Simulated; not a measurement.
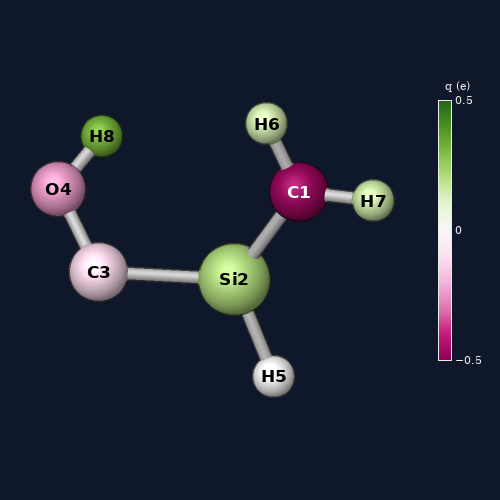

Atoms are coloured by their Mulliken charges. The geometry was computed by an optimisation with PBE0-D4/def2-TZVP. No frequency run is at hand to confirm it as a minimum. Level of theory: RKS PBE0-D4/def2-TZVP.

List the Mulliken charges.

| atom | value (e) |
| --- | --- |
| C1 | −0.47 |
| Si2 | 0.21 |
| C3 | −0.11 |
| O4 | −0.25 |
| H5 | 0.01 |
| H6 | 0.14 |
| H7 | 0.15 |
| H8 | 0.32 |

Mulliken values depend strongly on the basis set and can even reverse the polarity of a bond.

Timing: the PBE0-D4/def2-TZVP run behind this (8 atoms in its input) needed 85 s (wall time) on 2 threads of Arm Neoverse N1. The host was shared, so the time is rough. The program was a development build.
